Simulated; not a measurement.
# (AlP)1(ZnS)2 [001] superlattice, started as zinc blende: from the cell to its phonons

Aim: the vibrations of (AlP)1(ZnS)2 [001] superlattice, started as zinc blende, their spectra, and whether the structure is stable.

Main program and level: unnamed code; DFT LDA, scalar-relativistic, plane waves, PAW.

The structure was built from a prototype and need not be the compound's stable phase.

### Step 1. The structure

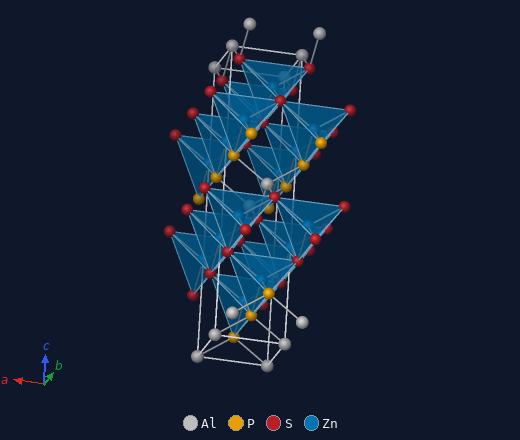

The starting structure, seen from a free direction (aluminium light grey, phosphorus orange, sulfur red, zinc blue). 1×2×1 cells are drawn. This picture shows the conventional cell, with its axes. Some periodic images of atoms are drawn too.

### Step 2. Coarse relaxation

The start is far from rest, so a relaxation with loose tolerances brings it close first.

input.yaml reads:

```yaml
crystal:
  lattice:
    - [2.71333, 2.71333, 0.0]
    - [-2.71333, 2.71333, 0.0]
    - [2.71333, 0.0, 8.14]
  atoms:
    - { symbol: Al, position: [0.0, 0.0, 0.0] }
    - { symbol: P, position: [0.416667, 0.083333, 0.166667] }
    - { symbol: S, position: [0.75, 0.75, 0.5] }
    - { symbol: S, position: [0.083333, 0.416667, 0.833333] }
    - { symbol: Zn, position: [0.333333, 0.666667, 0.333333] }
    - { symbol: Zn, position: [0.666667, 0.333333, 0.666667] }
kpoints:
  mp_grid: { grid: [6, 6, 6] }
hamiltonian:
  xc: lda
scf:
  occupations: { method: gaussian, width: 0.1 }
output:
  forces: true
  stress: true
  eigenvalues: true
relax:
  adjacent_minimum: "off"
  f_tol: 0.05
  max_steps: 80
  cell: { stress_tol: 0.5 }
```

Command:

```bash
> dft run input.yaml --threads 8 --pin off --max-ram 14336MiB --backend cpu --events-out ev --progress --plain --runs-dir out
```

Numbers of over 12 decimals in the logs are rounded to 6 here.

The log of the run:

```text
[...]
- [-2.689922, 2.689922, 1.3221872543149768e-17]
    - [2.685573, -0.00434937, 7.925224]
  atoms:
    - { symbol: Al, position: [-0.00381541, 0.00381541, 0.00763082] }
    - { symbol: P, position: [0.415864, 0.084136, 0.168272] }
    - { symbol: S, position: [0.748297, 0.751703, 0.503405] }
    - { symbol: S, position: [0.083842, 0.416158, 0.832316] }
    - { symbol: Zn, position: [0.335603, 0.664397, 0.328795] }
    - { symbol: Zn, position: [0.670209, 0.329791, 0.659581] }
[key lines of the parts left out:]
SCF converged after 4 iterations
Free energy (F): -9474.740064 eV
Fermi energy:    7.211124 eV
P = ⅓ Tr σ = 0.0255 GPa (0.255 kbar)
```

Elapsed: 9.8 s, on 8 threads of Intel Xeon Platinum 8488C (Sapphire Rapids), shared host; peak memory 0.62 GiB.

The steps of the relaxation:

| step | energy less that of the first step (eV) | largest force component (eV/Å) | pressure (GPa) | volume (Å³) |
| --- | --- | --- | --- | --- |
| 1 | 0.0000 | 1.0354 | -3.82 | 119.86 |
| 2 | -0.1257 | 0.3282 | -1.29 | 116.07 |
| 3 | -0.1412 | 0.0914 | 0.20 | 114.08 |
| 4 | -0.1420 | 0.0373 | 0.03 | 114.32 |
| 5* | -0.1405 | 0.0375 | 0.03 | 114.32 |

Relaxation steps marked * repeat the geometry before them on a plane-wave basis chosen anew for their cell, so energy and pressure can jump there.

The run keeps the 4 symmetry operations that it works with, so distortions that break them were not tested.

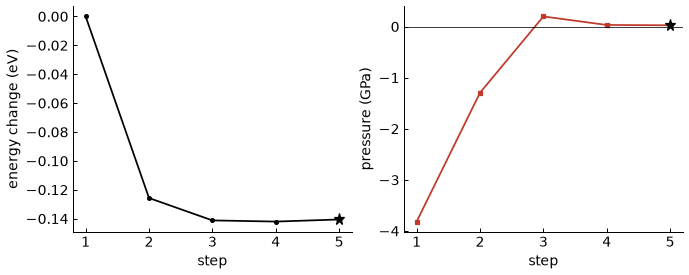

Energy and pressure along the relaxation. Stars mark steps on a basis chosen anew.

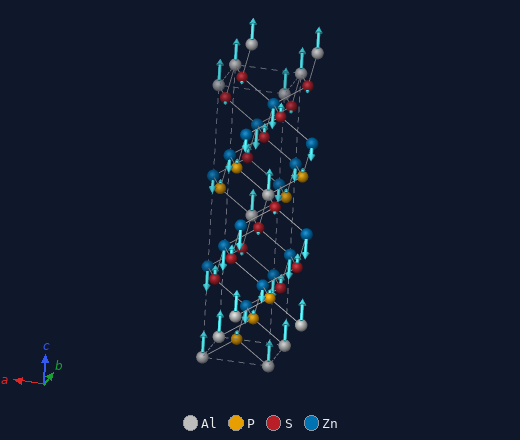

Displacements in the relaxation, exaggerated, measured against the changing cell; the longest in the cell stands for 0.06 Å. 1×2×1 conventional cells are drawn. Some periodic images of atoms are drawn too.

| conventional cell, symmetrised | before | after | change |
| --- | --- | --- | --- |
| a (Å) | 3.837 | 3.792 | -1.2 % |
| b (Å) | 3.837 | 3.804 | -0.9 % |
| c (Å) | 16.280 | 15.850 | -2.6 % |
| volume (Å³/atom) | 19.98 | 19.05 | -4.6 % |

The atoms that moved most (Å, as changes of fractional coordinates times the final cell):

| atom | dx | dy | dz | length |
| --- | --- | --- | --- | --- |
| Al1 | 0.000 | 0.000 | 0.060 | 0.060 |
| Zn6 | 0.000 | 0.000 | -0.056 | 0.056 |
| Zn5 | 0.000 | 0.000 | -0.036 | 0.036 |
| S3 | 0.000 | 0.000 | 0.027 | 0.027 |
| P2 | 0.000 | 0.000 | 0.013 | 0.013 |
| S4 | 0.000 | 0.000 | -0.008 | 0.008 |

Final coordinates:

```xyz
6
Lattice="2.6812 2.6812 0.0000 -2.6899 2.6899 0.0000 2.6856 -0.0043 7.9252" Properties=species:S:1:pos:R:3 pbc="T T T"
Al    0.0000    0.0000    0.0605
P     1.3406    1.3406    1.3336
S     1.3363    4.0262    3.9896
S     1.3406    1.3406    6.5963
Zn   -0.0043    2.6856    2.6058
Zn    2.6812    2.6812    5.2273
```

This step gave:

```
pressure           : 0.02551 GPa
gap on the k-mesh  : 1.466 eV
volume per atom    : 19.05 Å³
direct gap on mesh : 1.516 eV
```

In this step the volume went from 19.98 to 19.05 Å³/atom.

### Step 3. Bringing the structure to rest

The cell and atoms are relaxed, since residual forces and stress would shift the frequencies.

input.yaml reads:

```yaml
crystal:
  lattice:
    - [2.6812232783, 2.6812232783, 0.0]
    - [-2.6899220139, 2.6899220139, 0.0]
    - [2.6855726461, -0.0043493678, 7.9252236412]
  atoms:
    - { symbol: Al, position: [-0.0038154087, 0.0038154087, 0.0076308174] }
    - { symbol: P, position: [0.4158642377, 0.0841357623, 0.1682715247] }
    - { symbol: S, position: [0.7482974236, 0.7517025764, 0.5034051528] }
    - { symbol: S, position: [0.0838418846, 0.4161581154, 0.8323162307] }
    - { symbol: Zn, position: [0.3356025034, 0.6643974966, 0.3287949931] }
    - { symbol: Zn, position: [0.6702093594, 0.3297906406, 0.6595812812] }
kpoints:
  mp_grid: { grid: [6, 6, 6] }
hamiltonian:
  xc: lda
scf:
  occupations: { method: gaussian, width: 0.02 }
output:
  forces: true
  stress: true
  eigenvalues: true
relax:
  adjacent_minimum: "off"
  f_tol: 0.005
  max_steps: 80
  cell: { stress_tol: 0.05 }
```

The log of the run:

```text
[...]
Crystal: 6 atoms, lattice volume = 114.318 Å³
Basis set: ecut = 420 eV, 2223 PW (Γ)
Bands: 28, of which v1, the nominal top of the filled ones, is band 22 counted from 1 (21 counted from 0)
Symmetry: 4 space group operations
[...]
k-points: 46 of 216 (time reversal used)
[...]
- [2.682033, 2.682033, 0]
    - [-2.690518, 2.690518, 0]
    - [2.686275, -0.00424241, 7.924522]
  atoms:
    - { symbol: Al, position: [-0.00371657, 0.00371657, 0.00743313] }
    - { symbol: P, position: [0.415807, 0.084193, 0.168387] }
    - { symbol: S, position: [0.748194, 0.751806, 0.503612] }
    - { symbol: S, position: [0.083677, 0.416323, 0.832646] }
    - { symbol: Zn, position: [0.335743, 0.664257, 0.328515] }
    - { symbol: Zn, position: [0.670296, 0.329704, 0.659408] }
[key lines of the parts left out:]
SCF converged after 5 iterations
Free energy (F): -9474.740200 eV
Fermi energy:    7.196610 eV
P = ⅓ Tr σ = -0.0069 GPa (-0.069 kbar)
```

It took 6.4 s on 8 threads; peak memory 0.6 GiB.

Little changed from the start: no atom moved by 0.005 Å and no cell edge by 0.1 %.

This step gave:

- pressure: -0.006886 GPa
- volume per atom: 19.06 Å³

In this step the volume went from 19.05 to 19.06 Å³/atom.

### Step 4. Tight relaxation

Phonons need a cell at rest on their own settings, so the relaxation is repeated with tight tolerances on forces and stress on the k mesh and occupations of the first response run.

input.yaml reads:

```yaml
crystal:
  lattice:
    - [2.6820330447, 2.6820330447, 0.0]
    - [-2.6905178595, 2.6905178595, 0.0]
    - [2.6862754521, -0.0042424074, 7.9245224714]
  atoms:
    - { symbol: Al, position: [-0.0037165657, 0.0037165657, 0.0074331315] }
    - { symbol: P, position: [0.4158067456, 0.0841932544, 0.1683865088] }
    - { symbol: S, position: [0.7481939665, 0.7518060335, 0.503612067] }
    - { symbol: S, position: [0.083677219, 0.416322781, 0.8326455621] }
    - { symbol: Zn, position: [0.3357425634, 0.6642574366, 0.3285148732] }
    - { symbol: Zn, position: [0.6702960713, 0.3297039287, 0.6594078573] }
kpoints:
  mp_grid: { grid: [8, 8, 8] }
hamiltonian:
  xc: lda
scf:
  occupations: { method: fixed }
output:
  forces: true
  stress: true
  eigenvalues: true
relax:
  adjacent_minimum: "off"
  f_tol: 0.001
  max_steps: 60
  cell: { stress_tol: 0.01 }
```

The log of the run:

```text
[...]
Crystal: 6 atoms, lattice volume = 114.368 Å³
Basis set: ecut = 420 eV, 2223 PW (Γ)
Bands: 28, of which v1, the nominal top of the filled ones, is band 22 counted from 1 (21 counted from 0)
Symmetry: 4 space group operations
[...]
k-points: 95 of 512 (time reversal used)
[...]
- [-2.689596, 2.689596, 1.5464119036084938e-19]
    - [2.685177, -0.00441913, 7.929756]
  atoms:
    - { symbol: Al, position: [-0.00369763, 0.00369763, 0.00739526] }
    - { symbol: P, position: [0.415779, 0.084221, 0.168443] }
    - { symbol: S, position: [0.748200, 0.751800, 0.503600] }
    - { symbol: S, position: [0.083696, 0.416304, 0.832609] }
    - { symbol: Zn, position: [0.335728, 0.664272, 0.328543] }
    - { symbol: Zn, position: [0.670295, 0.329705, 0.659409] }
[key lines of the parts left out:]
SCF converged after 6 iterations
Free energy (F): -9474.745737 eV
Fermi energy:    6.468213 eV
P = ⅓ Tr σ = -0.0008 GPa (-0.008 kbar)
```

Elapsed: 12 s, on 8 threads; peak memory 0.72 GiB.

Little changed from the start: no atom moved by 0.005 Å and no cell edge by 0.1 %.

Numbers from this step:

| Property | Result |
| --- | --- |
| pressure | -8.16e-4 GPa |
| gap on the k-mesh | 1.462 eV |
| direct gap on mesh | 1.514 eV |

The largest force component left is 0.50 meV/Å and the pressure is -0.001 GPa, within the tolerances set. The cell now holds 19.06 Å³/atom.

(Continued in part 2 of 2.)

[Logs are printed without paths, hosts, clocks, repeated set-up lines and the standing remarks that a program may print on its own settings, such as how far it seeks lower states.]

[Hosts, paths, dates, database ids (printed as entryN), source tags and the programs' standing remarks are cut or masked in the printed files.]
